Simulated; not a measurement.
Geometry relaxation of WH5BrOF2 (part 2 of 2)

WH5BrOF2; RKS revPBE-D4/def2-SVP. The run did not end well. The input holds or restrains some coordinates. It belongs to a series of runs on one base structure; here: pulled along the bonds that form and break, towards end B.

Geometry of the input (Å):
```
W  0.0000  0.0000  0.0000
F  0.0000  0.0000  2.2000
O  1.9400  0.0000  0.0000
H  2.2771  -0.9519  -0.0197
H  0.0000  1.7200  0.0000
H  -1.7200  0.0000  0.0000
F  0.0000  -1.8500  0.0000
H  0.0000  0.0000  -1.7200
Br 1.8861  1.9648  0.9050
H  0.8610  0.8969  2.1051
```

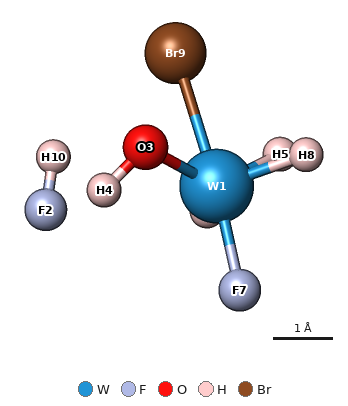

**Figure 1.** The geometry at step 14 of the log (ball-and-stick view, seen at a tilt; atoms are numbered from 1 in the order of the input).

### Trajectory as extended XYZ, continued
```
10
Properties=species:S:1:pos:R:3:forces:R:3 step=2 energy=-79411.11174
W     0.0755    0.0586   -0.1092    1.9697   1.3591   1.6927
F     0.0144    0.0192    2.3746    1.9719   2.0429  -0.9655
O     1.9663   -0.0424   -0.0295    1.4332  -5.1154  -1.5167
H     2.2854   -0.9690   -0.0232    0.5588  -0.7724  -0.1619
H    -0.0266    1.7363   -0.0190   -2.6230   1.2210  -0.5304
H    -1.7220   -0.0008   -0.0033    0.2587  -0.2525   0.3389
F    -0.0113   -1.8481   -0.0062   -0.8608  -0.2388   0.1654
H    -0.0018    0.0037   -1.7288   -0.1084   0.2648  -1.4954
Br    1.9094    2.0358    0.7961   -0.9897   3.0023   1.9338
H     0.7550    0.7867    2.2189   -1.6105  -1.5111   0.5391
10
Properties=species:S:1:pos:R:3:forces:R:3 step=3 energy=-79411.86926
W     0.1677    0.1466   -0.2308   -0.0110  -0.2667   2.4539
F     0.0323    0.0373    2.5234   -1.2603  -1.3897  -0.2187
O     1.9981   -0.1119   -0.0432    1.6288  -2.8777  -0.7651
H     2.3011   -1.0091   -0.0234    0.6808  -2.3373   0.0308
H    -0.0800    1.7658   -0.0146   -2.4734   1.1099   0.1218
H    -1.7007   -0.0066    0.0116    1.1890   0.1343   0.4595
F    -0.0236   -1.8212    0.0049   -0.1905   1.5184   0.1084
H    -0.0016    0.0086   -1.7804    0.0036   0.1479  -2.9546
Br    1.8942    2.0916    0.6750   -1.0824   2.2528   0.7648
H     0.6567    0.6786    2.3479    1.5153   1.7080  -0.0010
10
Properties=species:S:1:pos:R:3:forces:R:3 step=4 energy=-79413.48882
W     0.2467    0.2316   -0.3081   -0.0049  -1.3277   1.3265
F     0.0141    0.0101    2.6567   -1.5668  -1.6853  -0.0296
O     2.0851   -0.2598   -0.0687    0.1357  -0.2306  -0.2697
H     2.3244   -1.1829   -0.0095   -0.0154  -1.6189   0.1179
H    -0.2626    1.8167    0.0149   -1.5370  -0.2037   0.1321
H    -1.5827    0.0246    0.0555    1.4176   0.5069   0.2367
F    -0.0170   -1.7090    0.0129    0.0313   1.4920  -0.0587
H     0.0244    0.0331   -1.9176    0.2319   0.3431  -1.3499
Br    1.7811    2.1729    0.5513   -0.4926   0.7753   0.0944
H     0.6307    0.6425    2.4829    1.8002   1.9489  -0.1997
10
Properties=species:S:1:pos:R:3:forces:R:3 step=5 energy=-79414.32816
W     0.2939    0.2171   -0.3281   -0.6676   0.5268   0.1186
F     0.0192    0.0020    2.6930   -0.3717  -0.5068  -0.3124
O     2.1044   -0.3306   -0.0904    0.7086  -0.8061   0.0356
H     2.2874   -1.2873    0.0043   -0.2391  -0.3860   0.1073
H    -0.4413    1.7397    0.0259   -0.7054  -0.7092  -0.0230
H    -1.4218    0.1090    0.0962    0.6217   0.2241   0.3330
F    -0.0243   -1.6466    0.0126   -0.0055   0.2022   0.0381
H     0.0814    0.0971   -1.9979    0.2869   0.3272  -0.4229
Br    1.7011    2.2102    0.5126   -0.2155   0.3914   0.0689
H     0.6443    0.6691    2.5422    0.5875   0.7364   0.0569
10
Properties=species:S:1:pos:R:3:forces:R:3 step=6 energy=-79414.72264
W     0.3066    0.2290   -0.3778    0.3431  -0.0198   0.6214
F     0.0721    0.0019    2.6525    0.1520   0.1087  -0.3372
O     2.1321   -0.4113   -0.0906   -0.2483  -0.0376  -0.0795
H     2.2351   -1.3817    0.0488   -0.3811   0.0323   0.0645
H    -0.6019    1.6294    0.0186   -0.1561  -0.3262  -0.0546
H    -1.3324    0.1559    0.1896    0.4272   0.0810   0.1093
F    -0.0303   -1.6186   -0.0121   -0.0854  -0.1280  -0.1187
H     0.1579    0.1962   -2.0722    0.1665   0.2097  -0.1907
Br    1.6509    2.2385    0.5115   -0.2305   0.0126  -0.0655
H     0.6540    0.7406    2.6021    0.0127   0.0674   0.0510
10
Properties=species:S:1:pos:R:3:forces:R:3 step=7 energy=-79414.86114
W     0.3206    0.2130   -0.4197    0.1238  -0.1128   0.5402
F     0.2505   -0.0242    2.6232    0.6114   1.3594  -0.1154
O     2.1037   -0.4613   -0.0945    0.0101  -0.4014   0.3070
H     2.0920   -1.4261    0.1666   -0.1988   0.5946  -0.2205
H    -0.6865    1.5333   -0.0084   -0.0141   0.0346  -0.1422
H    -1.2482    0.1670    0.2513    0.1270  -0.0277   0.1213
F    -0.0594   -1.6460   -0.1238   -0.0532  -0.1309  -0.2269
H     0.2553    0.3059   -2.1313    0.0139   0.0715   0.0451
Br    1.5668    2.2599    0.5040   -0.0759  -0.1057  -0.0896
H     0.6494    0.8583    2.7030   -0.5443  -1.2815  -0.2190
10
Properties=species:S:1:pos:R:3:forces:R:3 step=8 energy=-79415.03903
W     0.3334    0.1919   -0.4023   -0.4383  -0.3889   0.5699
F     0.3538   -0.0158    2.6330   -0.0055   0.0890  -0.1414
O     2.0681   -0.4638    0.0880    0.5044  -0.0881   0.1094
H     1.9307   -1.4415    0.2026    0.0596   0.3536   0.0644
H    -0.7264    1.5187   -0.1793    0.0744   0.1134  -0.1425
H    -1.1530    0.1286    0.4127    0.0531   0.0342   0.0454
F    -0.0576   -1.6912   -0.3184   -0.1664   0.2457  -0.3800
H     0.2867    0.3923   -2.1058   -0.0228  -0.0228   0.0525
Br    1.4996    2.3051    0.4673   -0.0927  -0.2755  -0.0976
H     0.7088    0.8554    2.6727    0.0341  -0.0607  -0.0801
10
Properties=species:S:1:pos:R:3:forces:R:3 step=9 energy=-79415.16324
W     0.3261    0.1612   -0.3736   -0.2747  -0.4656   0.3293
F     0.3591    0.0055    2.6659   -0.2703  -0.5417  -0.0999
O     2.0818   -0.4427    0.1482    0.0172  -0.3503   0.1323
H     1.8917   -1.4134    0.2752    0.3455   0.3555   0.0319
H    -0.7304    1.5235   -0.2829    0.1533  -0.1358  -0.2437
H    -1.1166    0.1135    0.5149    0.0240   0.0714   0.0320
F    -0.0892   -1.7153   -0.5091   -0.0610   0.6916  -0.1916
H     0.2752    0.4078   -2.0728   -0.0895   0.0560   0.1606
Br    1.4761    2.3010    0.4425   -0.1608  -0.2235  -0.0825
H     0.7703    0.8387    2.6621    0.3165   0.5425  -0.0684
10
Properties=species:S:1:pos:R:3:forces:R:3 step=10 energy=-79415.29943
W     0.3195    0.1170   -0.3225   -0.3909  -0.4763  -0.1707
F     0.3801    0.0036    2.7210   -0.2763  -0.5521  -0.0184
O     2.1007   -0.4306    0.2337   -0.2892  -0.4078  -0.0426
H     1.9300   -1.4101    0.3232    0.3766   0.3560   0.0952
H    -0.7196    1.5132   -0.4572    0.3370  -0.5131  -0.1284
H    -1.0938    0.1260    0.6154   -0.0175   0.1601   0.0222
F    -0.1546   -1.7109   -0.6908    0.1343   1.0370   0.0817
H     0.2306    0.4483   -2.0049   -0.0137   0.0753   0.3005
Br    1.4420    2.2999    0.4123   -0.2029  -0.2292  -0.0393
H     0.8094    0.8235    2.6402    0.3428   0.5501  -0.1002
10
Properties=species:S:1:pos:R:3:forces:R:3 step=11 energy=-79415.47401
W     0.2931    0.0696   -0.3094    0.0334  -0.0690   0.1217
F     0.4101   -0.0491    2.7323   -0.1709  -0.4005   0.0328
O     2.0950   -0.4174    0.2550   -0.0712  -0.2922  -0.0300
H     2.0180   -1.4001    0.4012    0.1544   0.4067   0.0388
H    -0.7045    1.4248   -0.6353    0.1308  -0.2855  -0.0007
H    -1.0751    0.2794    0.6872   -0.0185   0.1374  -0.1967
F    -0.2411   -1.6779   -0.7469   -0.1383   0.2462   0.0283
H     0.2451    0.4966   -1.9494   -0.0386   0.0600   0.1002
Br    1.3334    2.2976    0.4054   -0.1189  -0.1707   0.0314
H     0.8701    0.7562    2.6303    0.2377   0.3676  -0.1259
10
Properties=species:S:1:pos:R:3:forces:R:3 step=12 energy=-79415.55487
W     0.2952    0.0229   -0.2958   -0.2160   0.5964   0.2851
F     0.4790   -0.1400    2.7443   -0.0698  -0.2367  -0.0303
O     2.1238   -0.3893    0.2596   -0.0966  -0.6619   0.0331
H     2.1204   -1.3616    0.5080    0.0267   0.7270  -0.0679
H    -0.6967    1.3333   -0.7285    0.0144  -0.1856   0.0718
H    -1.1138    0.4571    0.6165    0.4013  -0.1177  -0.2240
F    -0.3642   -1.6563   -0.7441   -0.2489  -0.1436  -0.0223
H     0.2376    0.5329   -1.8989    0.1797  -0.0875  -0.0104
Br    1.2586    2.2972    0.4040   -0.1050  -0.1014   0.0776
H     0.9044    0.6836    2.6053    0.1142   0.2111  -0.1128
10
Properties=species:S:1:pos:R:3:forces:R:3 step=13 energy=-79415.60846
W     0.2864    0.0274   -0.3097   -0.0272   0.1957   0.5948
F     0.6031   -0.2851    2.7146    0.0681   0.2091  -0.1912
O     2.1280   -0.3491    0.2340   -0.1589  -1.3585   0.3817
H     2.1381   -1.2727    0.6769   -0.0327   1.4511  -0.5487
H    -0.7385    1.2830   -0.7983    0.0533  -0.0194  -0.0500
H    -1.0841    0.5699    0.6141    0.3585  -0.2201  -0.4367
F    -0.5296   -1.6025   -0.7001   -0.0792   0.0978   0.0787
H     0.3606    0.4840   -1.9290   -0.0556  -0.0191   0.0593
Br    1.1647    2.3311    0.4200   -0.0759  -0.1495   0.1086
H     0.9154    0.5938    2.5479   -0.0506  -0.1870   0.0035
10
Properties=species:S:1:pos:R:3:forces:R:3 step=14 energy=-79415.67950
W     0.2887    0.0326   -0.3183    0.0730   0.4088  -0.0352
F     0.6636   -0.3493    2.6817    0.0210  -0.0368  -0.1950
O     2.1395   -0.3575    0.1666   -0.3641  -1.6509   0.9824
H     2.1120   -1.1521    0.8264    0.1542   1.5301  -1.0330
H    -0.7011    1.3028   -0.8756    0.0220  -0.1903   0.1321
H    -1.0959    0.5614    0.5464    0.1696  -0.0419  -0.1924
F    -0.5902   -1.5798   -0.6516   -0.0092   0.1375   0.1226
H     0.3227    0.4655   -1.9479    0.0644  -0.1208   0.0926
Br    1.1465    2.3171    0.4785   -0.1390  -0.1063   0.1650
H     0.9585    0.5390    2.5641    0.0081   0.0707  -0.0391
10
Properties=species:S:1:pos:R:3:forces:R:3 step=15 energy=-79415.76851
W     0.2983    0.0432   -0.3698    0.2720   0.2933   0.4184
F     0.7424   -0.4118    2.6051    0.0554   0.0829  -0.1097
O     2.1328   -0.4271    0.0871   -0.4902  -1.4569   1.7087
H     2.0950   -1.0108    0.9594    0.2328   1.5009  -1.8350
H    -0.7109    1.3149   -0.8825   -0.0059  -0.0789  -0.1713
H    -1.0731    0.6110    0.4780    0.1140  -0.0909  -0.1930
F    -0.6367   -1.5482   -0.5907   -0.0902  -0.0036   0.0907
H     0.3288    0.4011   -2.0125   -0.0103   0.0225   0.0102
Br    1.0946    2.3011    0.5630   -0.0326  -0.2036   0.2039
H     0.9731    0.5063    2.6332   -0.0450  -0.0658  -0.1230
10
Properties=species:S:1:pos:R:3:forces:R:3 step=16 energy=-79415.92100
W     0.2705    0.0379   -0.3459   -0.4142   0.4764  -0.0278
F     0.8262   -0.5053    2.6009   -0.0477  -0.2923  -0.1697
O     2.0910   -0.4168    0.0605    0.1485  -0.7754   0.8641
H     2.1575   -0.8658    0.9578    0.1325   0.5970  -0.7261
H    -0.6867    1.2765   -1.0074   -0.0040   0.0151  -0.0566
H    -1.1336    0.6850    0.3911    0.1982   0.0063  -0.0936
F    -0.7800   -1.4928   -0.4632    0.1290  -0.0310  -0.0132
H     0.4604    0.3586   -1.9897   -0.1267  -0.1515   0.0215
Br    1.0233    2.2886    0.6310   -0.0380  -0.2446   0.2533
H     1.0154    0.4138    2.6353    0.0224   0.4000  -0.0519
10
Properties=species:S:1:pos:R:3:forces:R:3 step=17 energy=-79416.01959
W     0.2505    0.0479   -0.3784    0.0115   0.0153   0.0671
F     0.8478   -0.5411    2.5508    0.0910   0.3961   0.0729
O     2.0685   -0.4582    0.0099   -0.0719  -0.3255   0.8984
H     2.2157   -0.6820    0.9798    0.0019   0.3317  -0.9438
H    -0.6684    1.2944   -1.0856    0.0896   0.1131  -0.0568
H    -1.1096    0.7713    0.3463    0.0685  -0.1119  -0.0579
F    -0.7910   -1.4909   -0.4312    0.0307   0.0729   0.0816
H     0.3953    0.2445   -2.0487   -0.0268  -0.0314   0.0773
Br    1.0350    2.2212    0.7512   -0.0606  -0.1323   0.1431
H     1.0004    0.3727    2.7763   -0.1338  -0.3280  -0.2819
10
Properties=species:S:1:pos:R:3:forces:R:3 step=18 energy=-79416.07567
W     0.2389    0.0529   -0.3695   -0.2787   0.0283  -0.1463
F     0.8533   -0.6244    2.5386   -0.0105  -0.1327  -0.1288
O     2.0644   -0.4428   -0.0372   -0.1815   0.0056   0.4628
H     2.3203   -0.5246    0.9145    0.0872   0.0507  -0.3555
H    -0.5774    1.3367   -1.1464    0.1193  -0.1063  -0.0370
H    -1.1424    0.8296    0.2637    0.2295  -0.0290   0.1816
F    -0.8362   -1.4615   -0.2517    0.0906   0.0776  -0.0682
H     0.3830    0.1410   -2.0469    0.0014  -0.0696   0.0093
Br    1.0212    2.1924    0.8205   -0.0264  -0.0932   0.1717
H     0.9190    0.2806    2.7848   -0.0309   0.2686  -0.0896
10
Properties=species:S:1:pos:R:3:forces:R:3 step=19 energy=-79416.08417
W     0.2150    0.0527   -0.3616    0.3442  -0.3482   0.2608
F     0.8506   -0.6461    2.5351   -0.0840  -0.4160  -0.1833
O     2.0342   -0.4229   -0.0115   -0.0856  -0.1706  -0.1124
H     2.4774   -0.4095    0.8690   -0.2310   0.1853  -0.2771
H    -0.5522    1.3220   -1.1904    0.1717   0.0957  -0.0090
H    -1.0664    0.9146    0.3411   -0.0586  -0.2760  -0.0411
F    -0.8557   -1.4622   -0.3246   -0.1522   0.0495   0.2141
H     0.2940    0.0217   -2.0413    0.1131   0.1471  -0.0494
Br    1.0585    2.1624    0.8536   -0.0211   0.1966   0.2102
H     0.7887    0.2472    2.8009    0.0034   0.5367  -0.0128
10
Properties=species:S:1:pos:R:3:forces:R:3 step=20 energy=-79416.12469
W     0.2108    0.0504   -0.3704    0.0395  -0.4115   0.1896
F     0.7247   -0.6934    2.5413    0.0825   0.6708   0.0545
O     2.0272   -0.4348   -0.0612    0.3228   0.2602   0.8880
H     2.5091   -0.2989    0.8101   -0.5166  -0.0589  -0.9919
H    -0.4466    1.3456   -1.2643    0.1278  -0.0124   0.1588
H    -1.0657    0.8651    0.3958   -0.0031  -0.0865  -0.1863
F    -0.8984   -1.4355   -0.2080    0.0215   0.0920  -0.0151
H     0.3254    0.0008   -2.0551   -0.0819   0.0135   0.0143
Br    1.0056    2.1648    0.8740    0.1570   0.0281   0.2206
H     0.8520    0.2155    2.8082   -0.1495  -0.4952  -0.3325
10
Properties=species:S:1:pos:R:3:forces:R:3 step=21 energy=-79416.15497
W     0.2144    0.0308   -0.3552    0.1198  -0.3654   0.0293
F     0.6779   -0.6943    2.5651   -0.1553  -0.9300  -0.4073
O     2.0314   -0.4410   -0.0610    0.4502   0.3131   0.8086
H     2.5874   -0.2034    0.7426   -0.6388  -0.1577  -0.9426
H    -0.4080    1.3536   -1.2216    0.0858  -0.0587   0.0586
H    -1.0525    0.8699    0.3902    0.0084  -0.0737  -0.0459
F    -0.9083   -1.4417   -0.2115   -0.1050  -0.0227   0.0579
H     0.2754   -0.0288   -2.0414    0.0063   0.0590   0.0208
Br    1.0540    2.1390    0.8705    0.1487   0.1381   0.2911
H     0.7724    0.1957    2.7927    0.0800   1.0981   0.1294
10
Properties=species:S:1:pos:R:3:forces:R:3 step=22 energy=-79416.19660
W     0.2480   -0.0202   -0.3420   -0.2339  -0.1623   0.1242
F     0.6176   -0.7119    2.6031   -0.0682  -0.5953  -0.3529
O     2.0855   -0.4281   -0.1083    0.1251   0.0851   0.3162
H     2.6869   -0.0952    0.6070   -0.3535  -0.0372  -0.4268
H    -0.3693    1.3285   -1.1467    0.0407  -0.0660  -0.0830
H    -0.9742    0.8648    0.4199    0.0282  -0.1684  -0.0363
F    -0.9621   -1.4280   -0.1716    0.1076  -0.0171   0.0236
H     0.2384   -0.0355   -2.0308    0.0628   0.0108   0.0435
Br    1.0969    2.1045    0.8659    0.2661   0.1843   0.3621
H     0.5766    0.2009    2.7738    0.0251   0.7662   0.0293
10
Properties=species:S:1:pos:R:3:forces:R:3 step=23 energy=-79416.16295 accepted=F
W     0.2290    0.0088   -0.3477   -0.1245  -0.6581   0.1037
F     0.4719   -0.7095    2.5986    0.5660   1.8758   0.3150
O     2.0543   -0.4274   -0.1090    0.1342   0.0288   0.1266
H     2.6533   -0.0673    0.5852   -0.1247   0.0211  -0.2098
H    -0.3866    1.3217   -1.2205    0.0627   0.0620   0.1082
H    -1.0144    0.8476    0.4232    0.0104   0.0848  -0.0298
F    -0.9164   -1.4486   -0.1784    0.0093   0.0595  -0.0080
H     0.2714   -0.0334   -2.0334   -0.0029   0.0023  -0.0052
Br    1.1308    2.0847    0.8969    0.0795   0.2402   0.3115
H     0.7508    0.2030    2.8556   -0.6101  -1.7164  -0.7123
10
Properties=species:S:1:pos:R:3:forces:R:3 step=24 energy=-79416.23168
W     0.2417   -0.0111   -0.3343   -0.2003  -0.4993   0.0279
F     0.5242   -0.7213    2.6094   -0.0385   0.1985  -0.2084
O     2.0729   -0.4311   -0.1158    0.0075  -0.0243   0.0388
H     2.6791   -0.0432    0.5523   -0.0282   0.0699  -0.0891
H    -0.3652    1.3217   -1.1723    0.0284   0.0146   0.0050
H    -0.9845    0.8523    0.4330   -0.0006   0.0251   0.0144
F    -0.9414   -1.4395   -0.1578    0.0592   0.0235  -0.0033
H     0.2586   -0.0354   -2.0211    0.0123  -0.0045   0.0122
Br    1.1386    2.0880    0.8785    0.1537   0.2174   0.3479
H     0.6203    0.1993    2.7983    0.0066  -0.0209  -0.1454
10
Properties=species:S:1:pos:R:3:forces:R:3 step=25 energy=-79416.24402
W     0.2485   -0.0233   -0.3261   -0.0957  -0.5186   0.0359
F     0.4620   -0.7195    2.6270   -0.0495   0.0229  -0.2591
O     2.0864   -0.4330   -0.1358   -0.0195  -0.0179   0.0137
H     2.7128    0.0129    0.4772   -0.0616   0.0390  -0.0775
H    -0.3539    1.3154   -1.1542    0.0107   0.0141   0.0061
H    -0.9593    0.8478    0.4576   -0.0182   0.0444   0.0158
F    -0.9383   -1.4472   -0.1463    0.0376   0.0069   0.0015
H     0.2503   -0.0397   -2.0126    0.0147  -0.0060   0.0082
Br    1.1753    2.0661    0.8836    0.1426   0.2673   0.3572
H     0.5603    0.2003    2.7998    0.0389   0.1478  -0.1018
```

### What the run reported

| quantity | value |
| --- | --- |
| outcome | not converged |
| wall time | 49 s (CPU time 3 min) |
| peak memory | 0.21 GiB |

### Diagnosis

The run did not converge: “geometry relaxation did not converge after 25 steps: max|allowed force component| = 5.19e-1 eV/Å without the restraints, 5.87e-1 eV/Å with the forces of `relax.restrain` added, the figure compared with `relax.f_tol` (threshold 1.5e-1). Raise `relax.max_steps` over both its present limit and 25, loosen `relax.f_tol`, or start from a geometry closer to equilibrium …” Its last values aren't those of a finished run.

Hardware used: 4 threads of Arm Neoverse V2. The host was shared, and the program was a development build.
